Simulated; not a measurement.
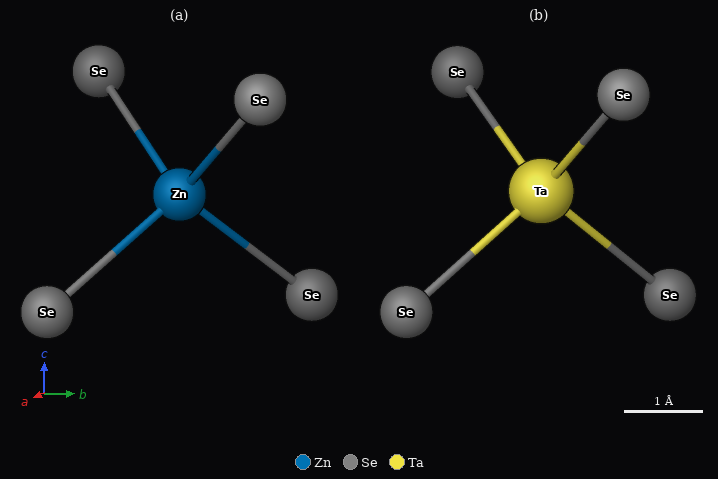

Left: perfect ZnSe. Right: the same region with one point defect, after relaxing the atoms in a supercell of 64 sites. The picture is a ball-and-stick view of the atoms within 3.8 Å of one point, seen slightly off an axis.

Theory: DFT, PBEsol, PAW, plane waves. Settings: plane-wave cutoff 420 eV; k-point mesh 1 × 1 × 1; mesh shifted by (0.25, 0.25, 0.25); no spin polarisation. Fermi-Dirac smearing of 0.01 eV. A uniform background neutralises the charged cell. The axes drawn are those of the host's conventional cell.

> Which defect is it?

A zinc atom is replaced by tantalum.

The charge state of the cell is −1.

> How does the lattice respond?

In the host the Zn atom has 4 Se at 2.44 Å; the Ta atom ends with 4 Se at 2.46 to 2.48 Å. Of the host's atoms, a selenium atom moves furthest from its site, by 0.13 Å. The Ta atom itself moves 0.08 Å from where it was put.

Limits of the set-up: the cell is charged, on a uniform background, and energies carry no finite-size correction.

Timing: the PBEsol relaxation behind this (64 atoms in its input) took 7.4 s (wall time) on one NVIDIA GB200 GPU, with 8 threads of Arm Neoverse V2. The machine was shared, and the program was a development build.
